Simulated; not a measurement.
```sh
dft run in.yaml --threads 2 --pin off --events-out ev --progress --plain --max-ram 4352MiB
```

```yaml
crystal:
  periodic: [false, false, false]
  atoms:
    - {symbol: N, position_ang: [-1.035697, -0.644104, -0.738419]}
    - {symbol: C, position_ang: [0.006623, -0.271123, -0.163784]}
    - {symbol: Si, position_ang: [1.559984, 0.085320, 0.564168]}
    - {symbol: H, position_ang: [-1.828259, -0.766641, -0.098720]}
    - {symbol: H, position_ang: [1.297349, 1.596548, 0.436765]}
basis:
  gaussian: {orbitals: "def2-TZVPPD.json"}
total_charge: -1
hamiltonian: {xc: r2scan, dispersion: d4}
```

What structure does this define?

The species is CH₂NSi⁻. As SMILES it reads `[NH-]C#[SiH]`. Among its groups: Si–H bond. This geometry has C1 symmetry. Coordination: 1 N bent; 1 C linear; 1 Si bent.

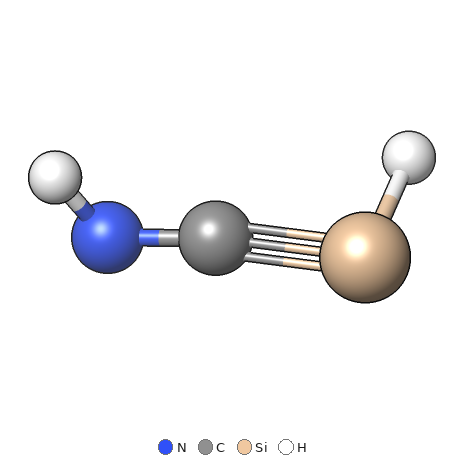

Run time: the r2SCAN-D4/def2-TZVPPD run behind this (5 atoms in its input) needed 2.6 s on 2 threads of Arm Neoverse V2. The host was shared with other jobs. The program was a development build.
